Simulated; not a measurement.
## MgO$_{2}$: geometry relaxation (part 1 of 2)

System: MgO$_{2}$ (I4/mcm, 6 atoms in the cell).
Method: DFT r2SCAN, scalar-relativistic, plane waves, PAW, no spin polarisation.

The structure was built on a prototype by a generator; it need not be a known phase.

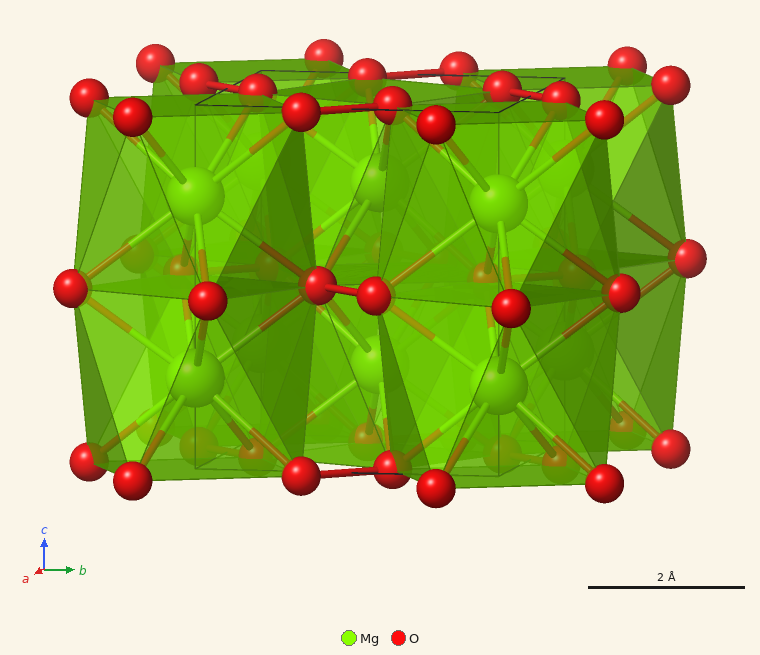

The structure as given in the input (polyhedral view of the cell 2 times as large as that of the calculation, set on its symmetry axes, seen slightly off an axis; polyhedra are completed across the faces of the cell).

## The input
```yaml
crystal:
  lattice:
    - [-1.9915007158, 1.9915007158, 2.3483864903]
    - [1.9915007158, -1.9915007158, 2.3483864903]
    - [1.9915007158, 1.9915007158, -2.3483864903]
  atoms:
    - { symbol: Mg, position: [0.25, 0.25, 0.0] }
    - { symbol: Mg, position: [0.75, 0.75, 0.0] }
    - { symbol: O, position: [0.1237480843, 0.6237480843, 0.7474961686] }
    - { symbol: O, position: [0.6237480843, 0.8762519157, 0.5] }
    - { symbol: O, position: [0.8762519157, 0.3762519157, 0.2525038314] }
    - { symbol: O, position: [0.3762519157, 0.1237480843, 0.5] }
basis:
  ecutwfc: 500
kpoints:
  mp_grid: { grid: [8, 8, 8] }
hamiltonian:
  xc: r2scan
scf:
  occupations: { method: fixed }
output:
  forces: true
  stress: true
  eigenvalues: true
  write_density: true
  write_potential: true
  elf: true
  volumetric_format: npy
relax:
  adjacent_minimum: "off"
  f_tol: 0.002
  max_steps: 60
  cell: { stress_tol: 0.051, p_target: 102.0 }
```

Machine: 2 threads of Arm Neoverse V2, 24 GiB of memory available, shared host.

Run as:
```bash
dft run input.yaml --threads 2 --pin off --max-ram 5120MiB --backend cpu --events-out ev --progress --plain --runs-dir out
```

## What the program printed
```
Engine: dft, aarch64-unknown-linux-gnu
Pseudopotentials: kind: paw
Pseudopotential: Mg, paw, valence charge 10, recommended cutoff 500 eV (meta_gga), Mg.paw
Pseudopotential: O, paw, valence charge 6, recommended cutoff 500 eV (meta_gga), O.paw
Functional definition: r2SCAN
  parameter k0 = 0.174
  parameter k1 = 0.065
  parameter a1 = 4.9479
  exchange = r2scan_x(k0 = k0, k1 = k1, a1 = a1)
  correlation = r2scan_c
Crystal: 6 atoms, lattice volume = 37.256 Å³
Basis set: ecut = 500 eV, 953 PW (Γ), exchange–correlation on 108×108×108 points (64 copies of the dense FFT grid, shifted against one another)
Bands: 28, of which v1, the nominal top of the filled ones, is band 22 counted from 1 (21 counted from 0)
Symmetry: 16 space group operations
Space group: I4/mcm (ITA 140), of the structure as read, at distance tolerance 3.3e-5 Å
k-points: 59 of 512
Non-local potential: Mg, projectors of the file, l = 0: 3, l = 1: 2, l = 2: 1
Non-local potential: O, projectors of the file, l = 0: 2, l = 1: 2, l = 2: 1
PAW form: soft (Blöchl's): semilocal exchange-correlation on the pseudo side does not see the compensation charge
PAW frozen core: Mg, regenerated for the run's functional (the file was generated under x = pbe(κ = 0.804, μ = 0.2195149727645171), c = pbe(β = 0.06672455060314922))
PAW frozen core: O, regenerated for the run's functional (the file was generated under x = pbe(κ = 0.804, μ = 0.2195149727645171), c = pbe(β = 0.06672455060314922))
PAW one-centre angular grid: Mg, 302 points (default); XC on 224 Gauss nodes
PAW one-centre angular grid: O, 302 points (default); XC on 160 Gauss nodes
Initial density: superposition of atomic densities (neutral atoms: chi_scale 0, normalization atom), corrected by the library's trained network
Initial wavefunctions: pseudopotential atomic-orbital guess
Functional: x = r2scan, c = r2scan; τ floored in thin density (d = 2e-4 eV/Å³)
SCF iter   1: F=—  HF=-6122.876222 eV  |F-HF|=—  |Δ(HF+E_count)|=         —  Δρ=1.38e-2  dr2=2.39e-2  dr2_τ=5.13e-1  ethr=1.77e-3  ⟨swp⟩=4.8  Hψ=6597  notcnv=0  defer=234
preconditioner: auto → none  [insulator: Δε(μ)=4.588 eV  Ē_g=20.905 eV  n_scr=14 (ndim 8)  ℏωp=32.2 eV  f_vac=0.000  ε∞_Penn≈3.4]
SCF iter   2: F=—  HF=-6123.197210 eV  |F-HF|=—  |Δ(HF+E_count)|=   3.21e-1  Δρ=6.45e-3  dr2=7.62e-3  dr2_τ=8.59e-4  ethr=5.43e-5  ⟨swp⟩=2.3  Hψ=3558  notcnv=0  defer=236
SCF iter   3: F=—  HF=-6123.198725 eV  |F-HF|=—  |Δ(HF+E_count)|=   1.51e-3  Δρ=2.96e-3  dr2=9.10e-4  dr2_τ=2.35e-4  ethr=1.73e-5  ⟨swp⟩=2.1  Hψ=2345  notcnv=0  defer=236
SCF iter   4: F=—  HF=-6123.199277 eV  |F-HF|=—  |Δ(HF+E_count)|=   5.52e-4  Δρ=3.77e-4  dr2=1.39e-5  dr2_τ=5.05e-6  ethr=2.07e-6  ⟨swp⟩=2.0  Hψ=2205  notcnv=0  defer=236
SCF iter   5: F=—  HF=-6123.199289 eV  |F-HF|=—  |Δ(HF+E_count)|=   1.24e-5  Δρ=6.26e-5  dr2=5.90e-7  dr2_τ=9.14e-8  ethr=3.16e-8  ⟨swp⟩=2.0  Hψ=2807  notcnv=0  defer=132
SCF iter   6: F=-6123.199289 eV  HF=-6123.199289 eV  |F-HF|=1.81e-9  |Δ(HF+E_count)|=   3.04e-7  Δρ=1.04e-5  dr2=1.91e-8  dr2_τ=3.51e-9  ethr=2.27e-10  ⟨swp⟩=14.4  Hψ=12871  notcnv=0
SCF 1 converged in 6 iterations: F = -6123.199289 eV  dr2 = 1.91e-8
  greatest PAW one-centre occupation: 1.000 electrons in one spin orbital (limit 2), on the Mg atom at site 1 (counted from 0), in its partial waves of l = 0
relax step   1: F+E_penalty+E_count = -6123.19928939 eV  Δ(F+E_penalty+E_count) = +0.000e0 eV  max|allowed force component| = 6.749e-3 eV/Å  Δτ_max = 0.0000 Å  P = +101.901 GPa  Ω = 37.256 Å³  (6 SCF iters, dr2 threshold 1.00e-7 eV, accepted)
Crystal: 6 atoms, lattice volume = 37.252 Å³
Initial density: handed on by an earlier stage of this run
Initial wavefunctions: those handed on with the density
iter 1 solved again at ethr=6.28e-10 eV; its pass at ethr=3.10e-3 eV (dr2=2.76e-7 eV) is discarded
SCF iter   1: F=—  HF=-6123.196855 eV  |F-HF|=—  |Δ(HF+E_count)|=         —  Δρ=5.10e-5  dr2=2.68e-7  dr2_τ=1.72e-6  ethr=6.28e-10  ⟨swp⟩=3.5  Hψ=7825  notcnv=0  defer=75
preconditioner: auto → none  [insulator: Δε(μ)=4.715 eV  Ē_g=20.915 eV  n_scr=14 (ndim 8)  ℏωp=32.2 eV  f_vac=0.000  ε∞_Penn≈3.4]
SCF iter   2: F=-6123.196856 eV  HF=-6123.196856 eV  |F-HF|=4.07e-8  |Δ(HF+E_count)|=   9.29e-7  Δρ=2.50e-5  dr2=4.83e-8  dr2_τ=9.26e-9  ethr=6.10e-10  ⟨swp⟩=9.5  Hψ=12186  notcnv=0
SCF 2 converged in 2 iterations: F = -6123.196856 eV  dr2 = 4.83e-8
relax step   2: F+E_penalty+E_count = -6123.19685584 eV  Δ(F+E_penalty+E_count) = +2.434e-3 eV  max|allowed force component| = 3.109e-3 eV/Å  Δτ_max = 0.0000 Å  P = +101.928 GPa  Ω = 37.252 Å³  energy of the carried Pulay correction = +5.983e-6 eV  (2 SCF iters, dr2 threshold 3.31e-7 eV, accepted)
Crystal: 6 atoms, lattice volume = 37.245 Å³
iter 1 solved again at ethr=9.42e-10 eV; its pass at ethr=3.10e-3 eV (dr2=4.15e-7 eV) is discarded
SCF iter   1: F=—  HF=-6123.192740 eV  |F-HF|=—  |Δ(HF+E_count)|=         —  Δρ=6.30e-5  dr2=3.94e-7  dr2_τ=1.44e-6  ethr=9.42e-10  ⟨swp⟩=2.0  Hψ=6956  notcnv=0  defer=37
preconditioner: auto → none  [insulator: Δε(μ)=4.715 eV  Ē_g=20.916 eV  n_scr=14 (ndim 8)  ℏωp=32.2 eV  f_vac=0.000  ε∞_Penn≈3.4]
SCF iter   2: F=—  HF=-6123.192741 eV  |F-HF|=—  |Δ(HF+E_count)|=   9.08e-7  Δρ=3.18e-5  dr2=8.85e-8  dr2_τ=1.20e-8  ethr=8.96e-10  ⟨swp⟩=2.0  Hψ=2348  notcnv=0  defer=37
SCF iter   3: F=-6123.192741 eV  HF=-6123.192741 eV  |F-HF|=6.63e-9  |Δ(HF+E_count)|=   6.35e-8  Δρ=9.21e-6  dr2=1.41e-8  dr2_τ=2.77e-9  ethr=1.54e-10  ⟨swp⟩=10.2  Hψ=11235  notcnv=0
SCF 3 converged in 3 iterations: F = -6123.192741 eV  dr2 = 1.41e-8
relax step   3: F+E_penalty+E_count = -6123.19274086 eV  Δ(F+E_penalty+E_count) = +4.115e-3 eV  max|allowed force component| = 3.002e-4 eV/Å  Δτ_max = 0.0000 Å  P = +102.004 GPa  Ω = 37.245 Å³  energy of the carried Pulay correction = +1.604e-5 eV  (3 SCF iters, dr2 threshold 6.80e-8 eV, accepted)
Initial wavefunctions: pseudopotential atomic-orbital guess (no wavefunctions were taken with the density)
iter 1 solved again at ethr=3.81e-8 eV; its pass at ethr=3.10e-3 eV (dr2=1.67e-5 eV) is discarded
SCF iter   1: F=—  HF=-6123.192728 eV  |F-HF|=—  |Δ(HF+E_count)|=         —  Δρ=8.82e-6  dr2=1.32e-8  dr2_τ=2.86e-9  ethr=3.81e-8  ⟨swp⟩=3.3  Hψ=11142  notcnv=0  defer=236
preconditioner: auto → none  [insulator: Δε(μ)=4.715 eV  Ē_g=20.917 eV  n_scr=14 (ndim 8)  ℏωp=32.2 eV  f_vac=0.000  ε∞_Penn≈3.4]
SCF iter   2: F=—  HF=-6123.192727 eV  |F-HF|=—  |Δ(HF+E_count)|=   5.83e-7  Δρ=2.81e-6  dr2=6.28e-10  dr2_τ=3.15e-10  ethr=3.00e-11  ⟨swp⟩=2.6  Hψ=2929  notcnv=0  defer=230
SCF iter   3: F=—  HF=-6123.192727 eV  |F-HF|=—  |Δ(HF+E_count)|=  8.63e-10  Δρ=1.43e-6  dr2=1.52e-10  dr2_τ=3.28e-11  ethr=1.00e-12  ⟨swp⟩=11.6  Hψ=10160  notcnv=0
SCF iter   4: F=-6123.192727 eV  HF=-6123.192727 eV  |F-HF|=2.73e-12  |Δ(HF+E_count)|=  3.14e-10  Δρ=4.06e-8  dr2=2.81e-13  dr2_τ=9.56e-14  ethr=1.00e-12  ⟨swp⟩=5.9  Hψ=7574  notcnv=0
SCF 4 converged in 4 iterations: F = -6123.192727 eV  dr2 = 2.81e-13
relax step   4: F+E_penalty+E_count = -6123.19272734 eV  Δ(F+E_penalty+E_count) = +1.352e-5 eV  max|allowed force component| = 2.559e-4 eV/Å  Δτ_max = 0.0000 Å  P = +102.004 GPa  Ω = 37.245 Å³  stress off target by 6.52e-2 GPa  SCF on the basis re-selected at this cell (its energy is not comparable with the rows above)  (4 SCF iters)
basis re-selected at this cell: Δ(F+E_penalty+E_count) = +1.352e-5 eV, ΔP = -0.000 GPa vs the last step (what re-selecting the basis moved, of the pressure what is left beyond the Pulay correction that the steps carried, after the strain that the cell walked since its last selection, with what the two solves' SCF thresholds leave and, on support functions, any second-order correction that the steps lacked; it is no measure of the basis error at this ecutwfc). This SCF's stress stands 6.52e-2 GPa from its target on what of the cell is left free (relax.cell.stress_tol is 5.10e-2 GPa) and its largest allowed force component is 2.56e-4 eV/Å (relax.f_tol is 2.00e-3 eV/Å): not within both, so this SCF does not close the relaxation
iter 1 solved again at ethr=1.74e-10 eV; its pass at ethr=3.10e-3 eV (dr2=7.65e-8 eV) is discarded
SCF iter   1: F=—  HF=-6123.192651 eV  |F-HF|=—  |Δ(HF+E_count)|=         —  Δρ=2.51e-5  dr2=6.74e-8  dr2_τ=3.02e-7  ethr=1.74e-10  ⟨swp⟩=2.9  Hψ=7477  notcnv=0  defer=4
preconditioner: auto → none  [insulator: Δε(μ)=4.714 eV  Ē_g=20.916 eV  n_scr=14 (ndim 8)  ℏωp=32.2 eV  f_vac=0.000  ε∞_Penn≈3.4]
SCF iter   2: F=-6123.192651 eV  HF=-6123.192651 eV  |F-HF|=7.33e-9  |Δ(HF+E_count)|=   1.76e-7  Δρ=1.15e-5  dr2=9.09e-9  dr2_τ=1.74e-9  ethr=2.41e-11  ⟨swp⟩=8.1  Hψ=11470  notcnv=0
SCF 5 converged in 2 iterations: F = -6123.192651 eV  dr2 = 9.09e-9
relax step   5: F+E_penalty+E_count = -6123.19265140 eV  Δ(F+E_penalty+E_count) = +7.594e-5 eV  max|allowed force component| = 4.653e-4 eV/Å  Δτ_max = 0.0000 Å  P = +101.995 GPa  Ω = 37.245 Å³  energy of the carried Pulay correction = -2.010e-6 eV  (2 SCF iters, dr2 threshold 1.06e-8 eV, accepted)
iter 1 solved again at ethr=3.85e-8 eV; its pass at ethr=3.10e-3 eV (dr2=1.69e-5 eV) is discarded
SCF iter   1: F=—  HF=-6123.192656 eV  |F-HF|=—  |Δ(HF+E_count)|=         —  Δρ=1.13e-5  dr2=8.87e-9  dr2_τ=1.64e-9  ethr=3.85e-8  ⟨swp⟩=3.3  Hψ=11143  notcnv=0  defer=236
preconditioner: auto → none  [insulator: Δε(μ)=4.714 eV  Ē_g=20.917 eV  n_scr=14 (ndim 8)  ℏωp=32.2 eV  f_vac=0.000  ε∞_Penn≈3.4]
SCF iter   2: F=—  HF=-6123.192654 eV  |F-HF|=—  |Δ(HF+E_count)|=   2.28e-6  Δρ=5.59e-6  dr2=2.02e-9  dr2_τ=3.81e-10  ethr=2.02e-11  ⟨swp⟩=2.7  Hψ=2964  notcnv=0  defer=230
SCF iter   3: F=—  HF=-6123.192654 eV  |F-HF|=—  |Δ(HF+E_count)|=   2.62e-9  Δρ=8.02e-7  dr2=1.03e-10  dr2_τ=2.20e-11  ethr=4.60e-12  ⟨swp⟩=2.0  Hψ=2618  notcnv=0  defer=230
SCF iter   4: F=-6123.192654 eV  HF=-6123.192654 eV  |F-HF|=9.09e-13  |Δ(HF+E_count)|=  1.91e-11  Δρ=1.71e-7  dr2=3.03e-12  dr2_τ=7.01e-13  ethr=1.00e-12  ⟨swp⟩=11.2  Hψ=9976  notcnv=0
SCF 6 converged in 4 iterations: F = -6123.192654 eV  dr2 = 3.03e-12
relax step   6: F+E_penalty+E_count = -6123.19265417 eV  Δ(F+E_penalty+E_count) = -2.770e-6 eV  max|allowed force component| = 4.705e-4 eV/Å  Δτ_max = 0.0000 Å  P = +101.995 GPa  Ω = 37.245 Å³  stress off target by 7.82e-3 GPa  SCF on the basis re-selected at this cell (its energy is not comparable with the rows above)  (4 SCF iters)
```

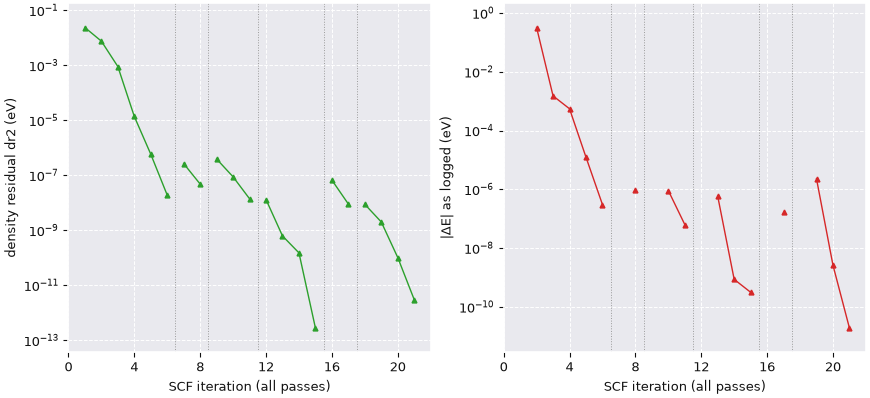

Convergence of the self-consistent field: density residual dr2 and size of the energy change against the SCF iteration. The dotted lines part the SCF passes of the relaxation: geometry steps, rejected trials and re-solves on a re-selected basis. The 6 passes take 2 to 6 iterations each, 21 in all.

Timing: the r2SCAN cell relaxation behind this (6 atoms in its input) took 19 s on 2 threads of Arm Neoverse V2. The machine was shared with other jobs. The program was a development build.
